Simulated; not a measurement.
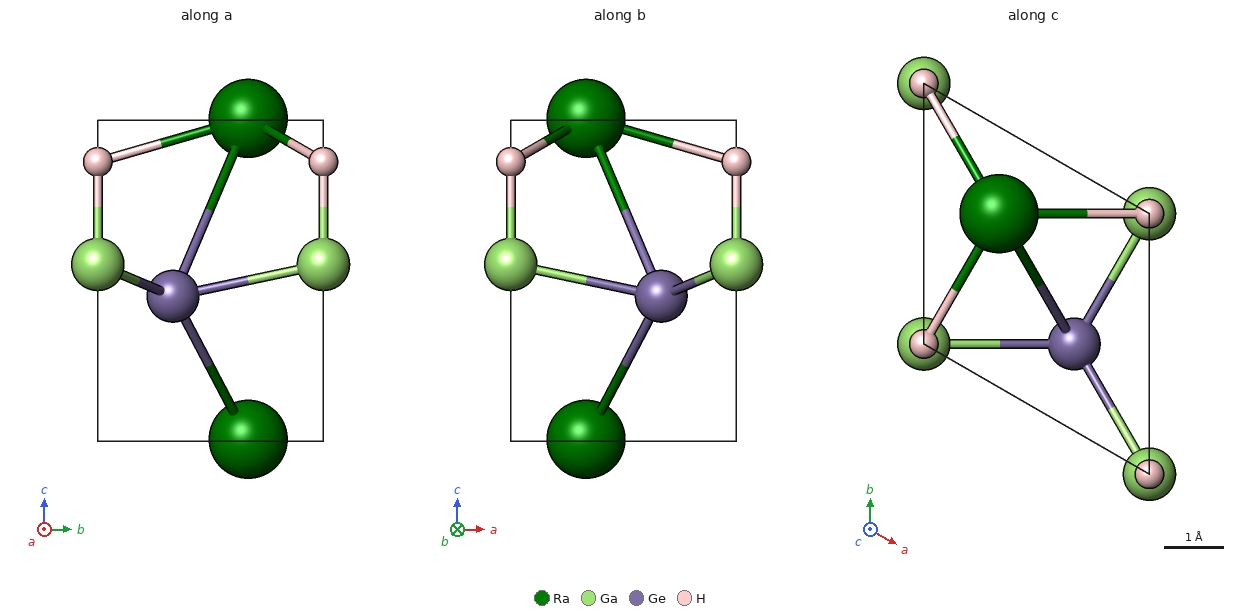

This ball-and-stick model is shown along the a axis, along the b axis and along the c axis. The wireframe shows the conventional unit cell.

Lattice parameters: a = 4.4309 Å, b = 4.4309 Å, c = 5.4574 Å, α = 90.000°, β = 90.000°, γ = 120.000°.

Question: Transcribe the picture into a CIF with its space group and independent sites, with free fractional coordinates to two decimals.

Answer:
```cif
data_structure
_symmetry_space_group_name_H-M 'P 3 m 1'
_symmetry_Int_Tables_number 156
_cell_length_a 4.4309
_cell_length_b 4.4309
_cell_length_c 5.4574
_cell_angle_alpha 90.000
_cell_angle_beta 90.000
_cell_angle_gamma 120.000
_cell_volume 92.79
loop_
_atom_site_label
_atom_site_type_symbol
_atom_site_symmetry_multiplicity
_atom_site_Wyckoff_symbol
_atom_site_fract_x
_atom_site_fract_y
_atom_site_fract_z
_atom_site_occupancy
Ra1 Ra 1 b 0.3333 0.6667 0.01 1
Ga1 Ga 1 a 0.00 0.00 0.55 1
Ge1 Ge 1 c 0.6667 0.3333 0.45 1
H1 H 1 a 0.00 0.00 0.87 1
```

The starting point was a structure type filled with these elements by a generator (whether the compound takes this form wasn't checked). It was relaxed at fixed volume with the program, DFT PBE, scalar-relativistic, plane waves, PAW.

The PBE fixed-volume relaxation behind this (4 atoms in its input) needed 2.2 min (wall time) on 2 threads of Arm Neoverse V1, with a peak memory of 0.74 GiB. The command was `dft run input.yaml --threads 2 --pin off --max-ram 3072MiB --backend cpu --events-out ev --progress --plain --runs-dir out`. The host was shared, and the program was a development build.
